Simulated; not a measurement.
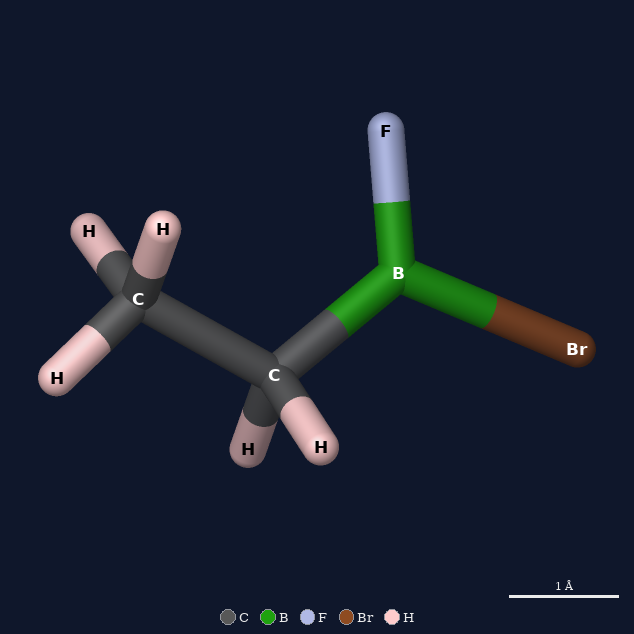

The structure as it stands in the input.

Input file:

```yaml
crystal:
  periodic: [false, false, false]
  atoms:
    - {symbol: C, position_ang: [-1.216932, -0.359124, 0.029331]}
    - {symbol: C, position_ang: [0.294879, -0.456013, -0.137716]}
    - {symbol: B, position_ang: [1.079756, 0.863492, 0.112509]}
    - {symbol: F, position_ang: [0.480865, 1.985366, 0.453720]}
    - {symbol: Br, position_ang: [2.998484, 0.941301, -0.060446]}
    - {symbol: H, position_ang: [-1.647660, 0.369485, -0.660528]}
    - {symbol: H, position_ang: [-1.486489, -0.045452, 1.039890]}
    - {symbol: H, position_ang: [-1.698057, -1.320671, -0.159777]}
    - {symbol: H, position_ang: [0.560156, -0.810356, -1.141870]}
    - {symbol: H, position_ang: [0.717998, -1.219229, 0.527889]}
basis:
  gaussian: {orbitals: def2-SVP}
hamiltonian: {xc: {name: revPBE}, dispersion: d3bj}
md: {timestep: 0.5 fs, n_steps: 50, ensemble: nvt_nose_hoover, temperature: 300, initial_velocities: maxwell_boltzmann, seed: 537}
```

Command:

```sh
dft run in.yaml --threads 4 --pin off --events-out ev --progress --plain --max-ram 10444MiB
```

Output (its end):

```
mean field -75577.38719772 eV, -2777.4177513233 hartree, gradient 1.7e-5 eV, S^2 0.000000; 1 other end points of the search recorded, 0 dependent functions left out
the calculation of the forces begins
reference -75577.38723901 eV, -2777.4177528407 hartree; 33, 33 occupied and 80, 80 virtual orbitals, 1253 factors
md step    50: t =    25.00 fs  T =   159.3 K  F+E_penalty+E_count = -75577.88519059 eV  E_kin = 0.164684 eV  conserved = -75577.72515377 eV  (30 SCF iters)
Total energy: -75577.88523188 eV, -2777.4360537410 hartree
Atom 0 at    -1.195028    -0.365208     0.025142 Å, force    -0.787921    -0.847131    -1.074196 eV/Å
Atom 1 at     0.343790    -0.470798    -0.126318 Å, force    -0.298483    -0.483361    -0.310866 eV/Å
Atom 2 at     1.091246     0.912706     0.121840 Å, force    -0.547714    -0.579353    -0.212100 eV/Å
Atom 3 at     0.430421     2.029464     0.458594 Å, force     0.301488    -0.155418    -0.050575 eV/Å
Atom 4 at     2.996951     0.928406    -0.064271 Å, force     0.487347     0.300162     0.031511 eV/Å
Atom 5 at    -1.528512     0.564129    -0.517743 Å, force    -0.162986    -0.560825     0.308140 eV/Å
Atom 6 at    -1.481919    -0.277222     1.082545 Å, force    -0.116938     0.190344     0.280243 eV/Å
Atom 7 at    -1.815721    -1.281827    -0.394316 Å, force     1.203271     1.419130     0.545190 eV/Å
Atom 8 at     0.593018    -0.916694    -1.148681 Å, force     0.071186     0.532833     0.792743 eV/Å
Atom 9 at     0.784295    -1.202700     0.609158 Å, force    -0.149250     0.183618    -0.310092 eV/Å
Dipole moment:    -0.139021    -0.219921    -0.027515 e Å
```

The run converged.

The calculation behind this (10 atoms in its input) needed 47 s of wall time on 4 threads of Arm Neoverse V2. The host was shared, and the program was a development build.
